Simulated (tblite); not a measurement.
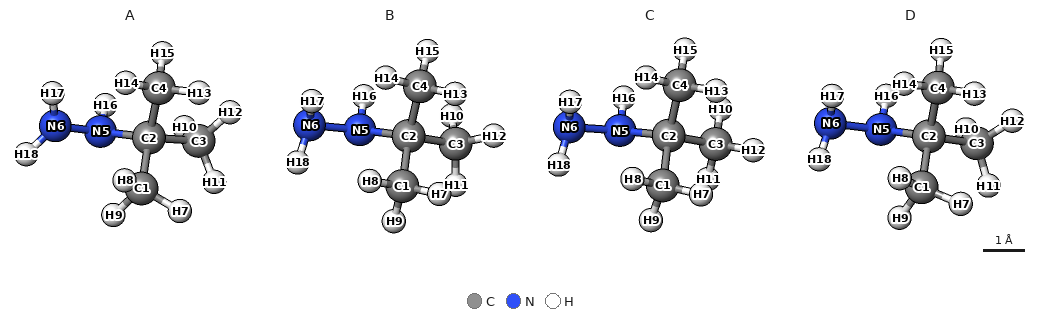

4 geometries from one relaxation of C4H12N2, in shuffled order. A ball-and-stick model, seen at a tilt.

All numbers below come from GFN2-xTB geometry optimisation, gas phase (tblite). 

### Put them in the order of the run, from the start to the converged end.

A, D, B, C. They are steps 0, 25, 50, 91, at +19.4 kcal/mol, +2.97 kcal/mol, +0.88 kcal/mol relative to the last. The largest move after the best rigid fit is that of H11, 1.00 Å. By element the largest moves are H 1.00 Å, N 0.21 Å, C 0.13 Å. Some distances before and after: N5–N6 1.347 → 1.414 Å, C1–H9 1.128 → 1.087 Å, C2–N5 1.438 → 1.469 Å, C3–H12 1.117 → 1.087 Å. Bond angles that change, for instance: N5–N6–H18 122.4° → 108.3°, H17–N6–H18 118.8° → 108.3°, N6–N5–H16 116.9° → 107.3°. Groups turn about C2–C3 by about 50°, C1–C2 by about 30°. Over 91 geometry steps the energy falls by 19.4 kcal/mol. The run took 0.38 s on 1 thread of Arm Neoverse V2 (shared host).
